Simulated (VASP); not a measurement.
## Run report: Cu$_{7}$Ni$_{4}$Pt$_{7}$Si$_{2}$, molecular dynamics (part 1 of 7)

The run: molecular dynamics of Cu$_{7}$Ni$_{4}$Pt$_{7}$Si$_{2}$ (disordered cell, 20 atoms in the cell). Method and program: Kohn-Sham DFT of a periodic cell, PBE, VASP PAW PBE potentials, recommended, no spin polarisation (VASP 6.6.1).

It belongs to a series of runs on one base structure; here: Langevin dynamics at 2470 K from the last frame before.

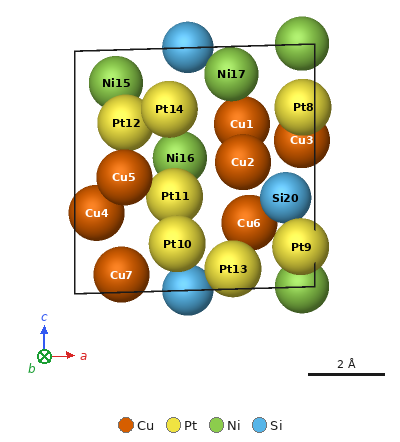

Fig. 1: The input geometry (spheres-only view of the cell of the calculation, along the b axis; atoms are numbered from 1 in the order of the input). An atom can appear more than once, as a periodic image.

## INCAR
```
  ALGO = Normal
  EDIFF = 1E-5
  ENCUT = 520
  GGA = PE
  IBRION = 0
  ISIF = 2
  ISMEAR = -1
  ISYM = 0
  LANGEVIN_GAMMA = 30 30 30 30
  LASPH = T
  LCHARG = F
  LREAL = Auto
  LWAVE = F
  MDALGO = 3
  NBANDS = 114
  NELM = 100
  NELMIN = 4
  NSW = 40
  POTIM = 3.0
  PREC = Accurate
  RANDOM_SEED = 46784 0 0
  SIGMA = 0.2128
  TEBEG = 2470.0
  TEEND = 2470.0
```

## KPOINTS
```
Automatic mesh
0
Gamma
  1 1 1
  0.25 0.25 0.25
```

## POSCAR
```
Cu7Si2Ni4Pt7
1.0
    6.3918180000      0.0201270000      0.0956380000
    0.0201270000      6.3566260000      0.0266190000
    0.0956380000      0.0266190000      6.4557280000
Cu Pt Ni Si
7 7 4 2
Direct
    0.6966079512      0.6494962785      0.6798469127
    0.7009427885      0.1541146779      0.5221669764
    0.9463154860      0.9385476348      0.6054315837
    0.0910290948      0.7722198263      0.3309374093
    0.2068259216      0.1532088930      0.4736317630
    0.7277149331      0.7619930316      0.2712670952
    0.1947683377      0.3905771859      0.0737008847
    0.9505422550      0.3236483766      0.7409568742
    0.9410362224      0.0761010196      0.1665294367
    0.4268014554      0.0506669637      0.1939740943
    0.4157598559      0.4806519971      0.3889048000
    0.2124425221      0.6259303340      0.6979921853
    0.6588956463      0.4243996097      0.0837033797
    0.3939568492      0.3073172232      0.7489018817
    0.1715390221      0.9483184025      0.8633917510
    0.4378881965      0.8715604201      0.5469145484
    0.6525184301      0.0247612058      0.8861749383
    0.9468410319      0.6703611839      0.0034070927
    0.4711595201      0.7492912881      0.0019555181
    0.8784985502      0.4070739785      0.3700810819
```

Run as:
```bash
cat potpaw_PBE.64/Cu/POTCAR potpaw_PBE.64/Pt/POTCAR potpaw_PBE.64/Ni/POTCAR potpaw_PBE.64/Si/POTCAR > POTCAR
mpirun -np 1 vasp_std > vasp.out
```

## OSZICAR
```
N       E                     dE             d eps       ncg     rms          rms(c)
DAV:   1     0.223538560069E+04    0.22354E+04   -0.82638E+04   228   0.243E+03
DAV:   2     0.342465674102E+03   -0.18929E+04   -0.18049E+04   228   0.606E+02
DAV:   3    -0.524458158598E+02   -0.39491E+03   -0.36388E+03   228   0.261E+02
DAV:   4    -0.110558228947E+03   -0.58112E+02   -0.50268E+02   360   0.947E+01
DAV:   5    -0.114320087270E+03   -0.37619E+01   -0.36721E+01   352   0.301E+01    0.477E+01
DAV:   6    -0.115832527175E+03   -0.15124E+01   -0.19036E+02   320   0.226E+02    0.296E+01
DAV:   7    -0.105388275057E+03    0.10444E+02   -0.71103E+01   328   0.153E+02    0.366E+01
DAV:   8    -0.103866436169E+03    0.15218E+01   -0.40843E+01   400   0.696E+01    0.255E+01
DAV:   9    -0.103863277863E+03    0.31583E-02   -0.28921E+01   272   0.674E+01    0.200E+01
DAV:  10    -0.100720996146E+03    0.31423E+01   -0.85743E+00   280   0.650E+01    0.871E+00
DAV:  11    -0.103488865469E+03   -0.27679E+01   -0.97845E+00   272   0.449E+01    0.293E+01
DAV:  12    -0.101267700361E+03    0.22212E+01   -0.13568E+01   264   0.314E+01    0.121E+01
DAV:  13    -0.100760949956E+03    0.50675E+00   -0.33076E+00   304   0.165E+01    0.644E+00
DAV:  14    -0.100575419772E+03    0.18553E+00   -0.68546E-01   352   0.135E+01    0.190E+00
DAV:  15    -0.100565049245E+03    0.10371E-01   -0.15129E-01   352   0.535E+00    0.142E+00
DAV:  16    -0.100554723301E+03    0.10326E-01   -0.39462E-02   432   0.312E+00    0.716E-01
DAV:  17    -0.100553303028E+03    0.14203E-02   -0.17507E-02   360   0.308E+00    0.367E-01
DAV:  18    -0.100553394663E+03   -0.91634E-04   -0.90329E-03   352   0.195E+00    0.278E-01
DAV:  19    -0.100552623751E+03    0.77091E-03   -0.32097E-03   312   0.119E+00    0.103E-01
DAV:  20    -0.100552595367E+03    0.28383E-04   -0.94587E-04   352   0.429E-01    0.580E-02
DAV:  21    -0.100552606391E+03   -0.11024E-04   -0.27032E-04   352   0.319E-01    0.408E-02
DAV:  22    -0.100552594939E+03    0.11451E-04   -0.80001E-05   232   0.229E-01    0.198E-02
DAV:  23    -0.100552592913E+03    0.20267E-05   -0.16390E-05   120   0.713E-02
      1 T=  2228. E= -.94793999E+02 F= -.10055259E+03 E0= -.99399568E+02  EK= 0.57586E+01 SP= 0.00E+00 SK= 0.00E+00
       N       E                     dE             d eps       ncg     rms          rms(c)
DAV:   1    -0.100265890470E+03    0.28670E+00   -0.57950E+01   228   0.239E+01    0.104E+00
DAV:   2    -0.100451422514E+03   -0.18553E+00   -0.17660E+00   384   0.916E+00    0.234E+00
DAV:   3    -0.100429022028E+03    0.22400E-01   -0.15309E-01   264   0.551E+00    0.124E+00
DAV:   4    -0.100421582107E+03    0.74399E-02   -0.47091E-02   336   0.332E+00    0.693E-01
DAV:   5    -0.100420616012E+03    0.96610E-03   -0.15285E-02   320   0.178E+00    0.612E-01
DAV:   6    -0.100419152076E+03    0.14639E-02   -0.11166E-02   352   0.175E+00    0.542E-01
DAV:   7    -0.100419578516E+03   -0.42644E-03   -0.12019E-02   328   0.164E+00    0.655E-01
DAV:   8    -0.100417377230E+03    0.22013E-02   -0.11760E-02   392   0.182E+00    0.352E-01
DAV:   9    -0.100417378115E+03   -0.88427E-06   -0.58883E-03   384   0.110E+00    0.360E-01
DAV:  10    -0.100416717418E+03    0.66070E-03   -0.21661E-03   392   0.821E-01    0.576E-02
DAV:  11    -0.100416690599E+03    0.26819E-04   -0.39149E-04   352   0.341E-01    0.409E-02
DAV:  12    -0.100416675411E+03    0.15189E-04   -0.80238E-05   232   0.194E-01    0.258E-02
DAV:  13    -0.100416669146E+03    0.62650E-05   -0.64494E-05   216   0.121E-01
      2 T=  2127. E= -.94917334E+02 F= -.10041667E+03 E0= -.99263692E+02  EK= 0.54993E+01 SP= 0.00E+00 SK= 0.00E+00
       N       E                     dE             d eps       ncg     rms          rms(c)
DAV:   1    -0.100188375834E+03    0.22830E+00   -0.77366E+00   318   0.108E+01    0.524E-01
DAV:   2    -0.100215268448E+03   -0.26893E-01   -0.25387E-01   320   0.422E+00    0.110E+00
DAV:   3    -0.100211902313E+03    0.33661E-02   -0.42486E-02   264   0.264E+00    0.646E-01
DAV:   4    -0.100210450055E+03    0.14523E-02   -0.12769E-02   384   0.170E+00    0.341E-01
DAV:   5    -0.100210499515E+03   -0.49460E-04   -0.48291E-03   328   0.108E+00    0.342E-01
DAV:   6    -0.100210178609E+03    0.32091E-03   -0.34690E-03   320   0.978E-01    0.307E-01
DAV:   7    -0.100209956084E+03    0.22253E-03   -0.25701E-03   288   0.748E-01    0.205E-01
DAV:   8    -0.100209764611E+03    0.19147E-03   -0.11330E-03   456   0.602E-01    0.757E-02
DAV:   9    -0.100209783580E+03   -0.18969E-04   -0.47823E-04   336   0.457E-01    0.114E-01
DAV:  10    -0.100209723266E+03    0.60314E-04   -0.24092E-04   248   0.228E-01    0.318E-02
DAV:  11    -0.100209715687E+03    0.75790E-05   -0.33847E-05   128   0.147E-01
      3 T=  2243. E= -.94410064E+02 F= -.10020972E+03 E0= -.99056242E+02  EK= 0.57997E+01 SP= 0.00E+00 SK= 0.00E+00
       N       E                     dE             d eps       ncg     rms          rms(c)
DAV:   1    -0.999542711193E+02    0.25545E+00   -0.79097E+00   312   0.112E+01    0.535E-01
DAV:   2    -0.999860965489E+02   -0.31825E-01   -0.28283E-01   320   0.468E+00    0.130E+00
DAV:   3    -0.999788014429E+02    0.72951E-02   -0.59105E-02   264   0.315E+00    0.669E-01
DAV:   4    -0.999775583440E+02    0.12431E-02   -0.16350E-02   376   0.179E+00    0.426E-01
DAV:   5    -0.999769463348E+02    0.61201E-03   -0.54058E-03   336   0.110E+00    0.245E-01
DAV:   6    -0.999768652215E+02    0.81113E-04   -0.18892E-03   336   0.699E-01    0.251E-01
DAV:   7    -0.999767623112E+02    0.10291E-03   -0.15410E-03   264   0.550E-01    0.200E-01
DAV:   8    -0.999765790590E+02    0.18325E-03   -0.10556E-03   456   0.583E-01    0.830E-02
DAV:   9    -0.999765679203E+02    0.11139E-04   -0.55182E-04   352   0.539E-01    0.107E-01
DAV:  10    -0.999765189155E+02    0.49005E-04   -0.25937E-04   256   0.225E-01    0.412E-02
DAV:  11    -0.999765093601E+02    0.95554E-05   -0.57337E-05   176   0.160E-01
      4 T=  2296. E= -.94042060E+02 F= -.99976509E+02 E0= -.98822634E+02  EK= 0.59344E+01 SP= 0.00E+00 SK= 0.00E+00
       N       E                     dE             d eps       ncg     rms          rms(c)
DAV:   1    -0.997595789245E+02    0.21694E+00   -0.13134E+01   246   0.128E+01    0.607E-01
DAV:   2    -0.998159607141E+02   -0.56382E-01   -0.49985E-01   368   0.521E+00    0.151E+00
DAV:   3    -0.998045101581E+02    0.11451E-01   -0.69411E-02   256   0.370E+00    0.645E-01
DAV:   4    -0.998035961320E+02    0.91403E-03   -0.17530E-02   296   0.180E+00    0.516E-01
DAV:   5    -0.998025628530E+02    0.10333E-02   -0.75443E-03   352   0.126E+00    0.268E-01
DAV:   6    -0.998023691670E+02    0.19369E-03   -0.29750E-03   360   0.843E-01    0.278E-01
DAV:   7    -0.998023016053E+02    0.67562E-04   -0.25396E-03   296   0.687E-01    0.268E-01
DAV:   8    -0.998018521372E+02    0.44947E-03   -0.18000E-03   416   0.668E-01    0.823E-02
DAV:   9    -0.998018018156E+02    0.50322E-04   -0.57258E-04   360   0.526E-01    0.582E-02
DAV:  10    -0.998018152866E+02   -0.13471E-04   -0.20381E-04   248   0.215E-01    0.760E-02
DAV:  11    -0.998017849474E+02    0.30339E-04   -0.10765E-04   184   0.183E-01    0.199E-02
DAV:  12    -0.998017823946E+02    0.25528E-05   -0.18393E-05   136   0.841E-02
      5 T=  2293. E= -.93875166E+02 F= -.99801782E+02 E0= -.98648412E+02  EK= 0.59266E+01 SP= 0.00E+00 SK= 0.00E+00
       N       E                     dE             d eps       ncg     rms          rms(c)
DAV:   1    -0.995138165433E+02    0.28797E+00   -0.71529E+00   294   0.105E+01    0.607E-01
DAV:   2    -0.995628726523E+02   -0.49056E-01   -0.34052E-01   272   0.628E+00    0.235E+00
DAV:   3    -0.995418427082E+02    0.21030E-01   -0.14717E-01   248   0.473E+00    0.693E-01
DAV:   4    -0.995418745156E+02   -0.31807E-04   -0.35332E-02   432   0.194E+00    0.473E-01
DAV:   5    -0.995411164543E+02    0.75806E-03   -0.82615E-03   360   0.139E+00    0.269E-01
DAV:   6    -0.995413405883E+02   -0.22413E-03   -0.31701E-03   288   0.870E-01    0.362E-01
DAV:   7    -0.995407888557E+02    0.55173E-03   -0.22237E-03   288   0.742E-01    0.172E-01
DAV:   8    -0.995407038828E+02    0.84973E-04   -0.12174E-03   416   0.692E-01    0.115E-01
DAV:   9    -0.995407468444E+02   -0.42962E-04   -0.89047E-04   344   0.589E-01    0.170E-01
DAV:  10    -0.995406007823E+02    0.14606E-03   -0.48375E-04   248   0.351E-01    0.331E-02
DAV:  11    -0.995405988531E+02    0.19293E-05   -0.86696E-05   272   0.155E-01
      6 T=  2269. E= -.93675761E+02 F= -.99540599E+02 E0= -.98385495E+02  EK= 0.58648E+01 SP= 0.00E+00 SK= 0.00E+00
       N       E                     dE             d eps       ncg     rms          rms(c)
DAV:   1    -0.993130630094E+02    0.22754E+00   -0.10389E+01   246   0.117E+01    0.601E-01
DAV:   2    -0.993698777921E+02   -0.56815E-01   -0.52762E-01   360   0.656E+00    0.152E+00
DAV:   3    -0.993612974063E+02    0.85804E-02   -0.69556E-02   264   0.376E+00    0.788E-01
DAV:   4    -0.993579977488E+02    0.32997E-02   -0.18722E-02   352   0.233E+00    0.301E-01
DAV:   5    -0.993583871813E+02   -0.38943E-03   -0.67568E-03   432   0.100E+00    0.400E-01
DAV:   6    -0.993576249482E+02    0.76223E-03   -0.31489E-03   296   0.881E-01    0.235E-01
DAV:   7    -0.993578514887E+02   -0.22654E-03   -0.25464E-03   328   0.829E-01    0.315E-01
DAV:   8    -0.993572586842E+02    0.59280E-03   -0.21642E-03   368   0.758E-01    0.103E-01
DAV:   9    -0.993572049668E+02    0.53717E-04   -0.82080E-04   368   0.597E-01    0.972E-02
DAV:  10    -0.993571904481E+02    0.14519E-04   -0.34067E-04   264   0.237E-01    0.705E-02
DAV:  11    -0.993571588488E+02    0.31599E-04   -0.11756E-04   240   0.204E-01    0.186E-02
DAV:  12    -0.993571558918E+02    0.29570E-05   -0.44871E-05   160   0.721E-02
      7 T=  2363. E= -.93247919E+02 F= -.99357156E+02 E0= -.98199654E+02  EK= 0.61092E+01 SP= 0.00E+00 SK= 0.00E+00
       N       E                     dE             d eps       ncg     rms          rms(c)
DAV:   1    -0.991552248687E+02    0.20193E+00   -0.98648E+00   238   0.111E+01    0.686E-01
DAV:   2    -0.992120884733E+02   -0.56864E-01   -0.51517E-01   376   0.542E+00    0.151E+00
DAV:   3    -0.992039101187E+02    0.81784E-02   -0.68459E-02   248   0.359E+00    0.820E-01
DAV:   4    -0.992014992433E+02    0.24109E-02   -0.21770E-02   328   0.217E+00    0.459E-01
DAV:   5    -0.992009820498E+02    0.51719E-03   -0.66769E-03   344   0.123E+00    0.333E-01
DAV:   6    -0.992006065558E+02    0.37549E-03   -0.33622E-03   368   0.104E+00    0.275E-01
DAV:   7    -0.992010081259E+02   -0.40157E-03   -0.31239E-03   304   0.843E-01    0.383E-01
DAV:   8    -0.992003267461E+02    0.68138E-03   -0.23067E-03   376   0.790E-01    0.175E-01
DAV:   9    -0.992003072453E+02    0.19501E-04   -0.13186E-03   288   0.542E-01    0.176E-01
DAV:  10    -0.992001539501E+02    0.15330E-03   -0.60642E-04   336   0.437E-01    0.298E-02
DAV:  11    -0.992001519359E+02    0.20142E-05   -0.12452E-04   280   0.195E-01    0.168E-02
DAV:  12    -0.992001492229E+02    0.27130E-05   -0.20919E-05   120   0.813E-02
      8 T=  2144. E= -.93656993E+02 F= -.99200149E+02 E0= -.98045610E+02  EK= 0.55432E+01 SP= 0.00E+00 SK= 0.00E+00
       N       E                     dE             d eps       ncg     rms          rms(c)
DAV:   1    -0.990072030487E+02    0.19295E+00   -0.95648E+00   238   0.108E+01    0.605E-01
DAV:   2    -0.990639350143E+02   -0.56732E-01   -0.49053E-01   384   0.568E+00    0.178E+00
DAV:   3    -0.990501761983E+02    0.13759E-01   -0.69195E-02   264   0.370E+00    0.589E-01
DAV:   4    -0.990492416351E+02    0.93456E-03   -0.19683E-02   376   0.204E+00    0.400E-01
DAV:   5    -0.990490879724E+02    0.15366E-03   -0.63705E-03   328   0.111E+00    0.356E-01
DAV:   6    -0.990486382846E+02    0.44969E-03   -0.32894E-03   328   0.101E+00    0.300E-01
DAV:   7    -0.990485243315E+02    0.11395E-03   -0.23522E-03   272   0.741E-01    0.248E-01
DAV:   8    -0.990484855912E+02    0.38740E-04   -0.23117E-03   432   0.779E-01    0.269E-01
DAV:   9    -0.990481702160E+02    0.31538E-03   -0.14905E-03   280   0.603E-01    0.128E-01
DAV:  10    -0.990480841876E+02    0.86028E-04   -0.53178E-04   312   0.458E-01    0.301E-02
DAV:  11    -0.990480787535E+02    0.54342E-05   -0.13652E-04   320   0.210E-01    0.207E-02
DAV:  12    -0.990480750360E+02    0.37175E-05   -0.21433E-05   128   0.878E-02
      9 T=  1933. E= -.94051686E+02 F= -.99048075E+02 E0= -.97896491E+02  EK= 0.49964E+01 SP= 0.00E+00 SK= 0.00E+00
       N       E                     dE             d eps       ncg     rms          rms(c)
DAV:   1    -0.990435119876E+02    0.45668E-02   -0.11804E+01   238   0.118E+01    0.641E-01
DAV:   2    -0.990961410368E+02   -0.52629E-01   -0.52228E-01   352   0.587E+00    0.108E+00
DAV:   3    -0.990930298803E+02    0.31112E-02   -0.60002E-02   272   0.377E+00    0.814E-01
DAV:   4    -0.990904611944E+02    0.25687E-02   -0.19585E-02   336   0.222E+00    0.426E-01
DAV:   5    -0.990902523270E+02    0.20887E-03   -0.62542E-03   320   0.115E+00    0.388E-01
DAV:   6    -0.990897370572E+02    0.51527E-03   -0.38131E-03   360   0.108E+00    0.296E-01
DAV:   7    -0.990898350289E+02   -0.97972E-04   -0.25668E-03   296   0.862E-01    0.325E-01
DAV:   8    -0.990893008779E+02    0.53415E-03   -0.22509E-03   360   0.856E-01    0.165E-01
DAV:   9    -0.990895006982E+02   -0.19982E-03   -0.19135E-03   320   0.682E-01    0.278E-01
DAV:  10    -0.990891273060E+02    0.37339E-03   -0.11220E-03   320   0.510E-01    0.413E-02
DAV:  11    -0.990891249265E+02    0.23794E-05   -0.18678E-04   320   0.194E-01    0.213E-02
DAV:  12    -0.990891178244E+02    0.71021E-05   -0.22383E-05   120   0.115E-01
     10 T=  1960. E= -.94022403E+02 F= -.99089118E+02 E0= -.97942363E+02  EK= 0.50667E+01 SP= 0.00E+00 SK= 0.00E+00
       N       E                     dE             d eps       ncg     rms          rms(c)
DAV:   1    -0.991040841757E+02   -0.14959E-01   -0.10625E+01   246   0.116E+01    0.559E-01
DAV:   2    -0.991522698037E+02   -0.48186E-01   -0.50098E-01   352   0.593E+00    0.853E-01
DAV:   3    -0.991494201089E+02    0.28497E-02   -0.44474E-02   288   0.347E+00    0.729E-01
DAV:   4    -0.991473008909E+02    0.21192E-02   -0.13990E-02   320   0.177E+00    0.366E-01
DAV:   5    -0.991472608223E+02    0.40069E-04   -0.52262E-03   360   0.910E-01    0.346E-01
DAV:   6    -0.991467466860E+02    0.51414E-03   -0.23568E-03   376   0.767E-01    0.237E-01
DAV:   7    -0.991468506190E+02   -0.10393E-03   -0.18684E-03   304   0.663E-01    0.282E-01
DAV:   8    -0.991464436777E+02    0.40694E-03   -0.20327E-03   376   0.765E-01    0.170E-01
DAV:   9    -0.991465090878E+02   -0.65410E-04   -0.13705E-03   368   0.634E-01    0.218E-01
DAV:  10    -0.991462542806E+02    0.25481E-03   -0.82889E-04   360   0.504E-01    0.402E-02
DAV:  11    -0.991462517336E+02    0.25470E-05   -0.16283E-04   304   0.199E-01    0.188E-02
DAV:  12    -0.991462480481E+02    0.36856E-05   -0.21059E-05   120   0.705E-02
     11 T=  2062. E= -.93815087E+02 F= -.99146248E+02 E0= -.98005286E+02  EK= 0.53312E+01 SP= 0.00E+00 SK= 0.00E+00
       N       E                     dE             d eps       ncg     rms          rms(c)
DAV:   1    -0.991872097992E+02   -0.40958E-01   -0.13980E+01   246   0.133E+01    0.803E-01
DAV:   2    -0.992654412047E+02   -0.78231E-01   -0.68246E-01   376   0.706E+00    0.208E+00
DAV:   3    -0.992452218408E+02    0.20219E-01   -0.92843E-02   280   0.437E+00    0.759E-01
DAV:   4    -0.992432271781E+02    0.19947E-02   -0.29140E-02   344   0.253E+00    0.514E-01
DAV:   5    -0.992428967594E+02    0.33042E-03   -0.99224E-03   376   0.136E+00    0.412E-01
DAV:   6    -0.992424037970E+02    0.49296E-03   -0.49524E-03   336   0.118E+00    0.377E-01
DAV:   7    -0.992423363974E+02    0.67400E-04   -0.40997E-03   280   0.965E-01    0.357E-01
DAV:   8    -0.992423443331E+02   -0.79356E-05   -0.39297E-03   384   0.101E+00    0.365E-01
DAV:   9    -0.992417161619E+02    0.62817E-03   -0.23829E-03   312   0.766E-01    0.127E-01
DAV:  10    -0.992416180315E+02    0.98130E-04   -0.67273E-04   384   0.546E-01    0.343E-02
DAV:  11    -0.992416102847E+02    0.77468E-05   -0.14562E-04   320   0.223E-01    0.228E-02
DAV:  12    -0.992416048441E+02    0.54405E-05   -0.27757E-05   136   0.106E-01
     12 T=  2216. E= -.93513653E+02 F= -.99241605E+02 E0= -.98106096E+02  EK= 0.57280E+01 SP= 0.00E+00 SK= 0.00E+00
       N       E                     dE             d eps       ncg     rms          rms(c)
DAV:   1    -0.993319977435E+02   -0.90387E-01   -0.12163E+01   254   0.125E+01    0.644E-01
DAV:   2    -0.993873850850E+02   -0.55387E-01   -0.51276E-01   368   0.664E+00    0.162E+00
DAV:   3    -0.993775834451E+02    0.98016E-02   -0.74012E-02   248   0.389E+00    0.753E-01
DAV:   4    -0.993750140192E+02    0.25694E-02   -0.21328E-02   360   0.253E+00    0.412E-01
DAV:   5    -0.993751235091E+02   -0.10949E-03   -0.83604E-03   256   0.121E+00    0.434E-01
```

Time and hardware: the PBE dynamics run behind this (20 atoms in its input) took 35 min (wall time) on one MPI rank of Intel Xeon Platinum 8488C (Sapphire Rapids). The host was shared with other jobs, which can slow a run.
